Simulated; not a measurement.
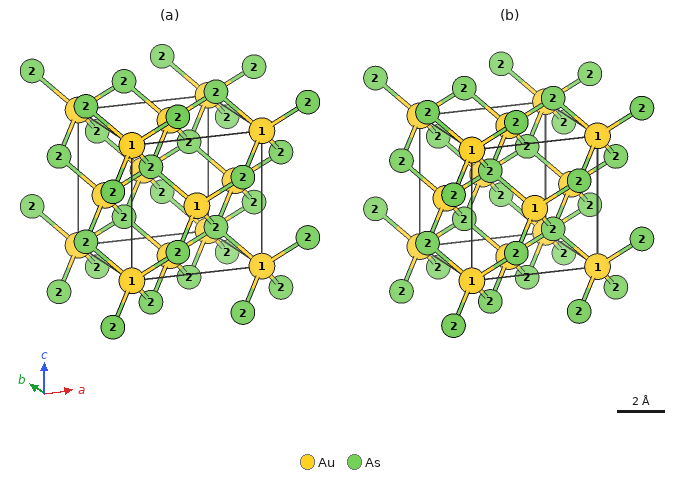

The structure of a crystal of AsAu (a generated structure, set up in F-43m) before (left) and after (right) a relaxation, at one scale.

Style: ball-and-stick. Shown: the conventional cell (4 times the calculation's cell), slightly off an axis. Lengths and directions refer to the drawn axes.

Case: cell and atoms relaxed from a first guess.

These are results of DFT, PBE, PAW with the program's default frozen-core files, scalar-relativistic, not measurements. (plane-wave cutoff 420 eV; k-point mesh 11 × 11 × 11; occupations fermi dirac; smearing width 0.08 eV; no spin polarisation; cell and atoms relaxed; force threshold 0.005 eV/Å; at most 80 steps)

### What changed between the two?

The atoms keep their places relative to the cell (all moves are under 0.005 Å). The volume changes by −9.8 %, with a = b = c 6.045 → 5.841 Å (−3.4 %). Near-neighbour distances that change, for instance: Au1–As2 2.618 → 2.529 Å. The space group stays F-43m (No. 216). After 3 accepted moves (4 points after the start) the energy has fallen by 53.1 meV per atom. All forces vanish by symmetry, so only the cell relaxes. The pressure goes from −5.60 to −0.03 GPa. The SCF was repeated once at an unchanged geometry on a basis and grid sized afresh for the cell, which shifted the energy by 0.5 meV per atom at most.

Timing: the run behind this (2 atoms in its input) took 19 s on one thread (processor not recorded). The program was a development build.
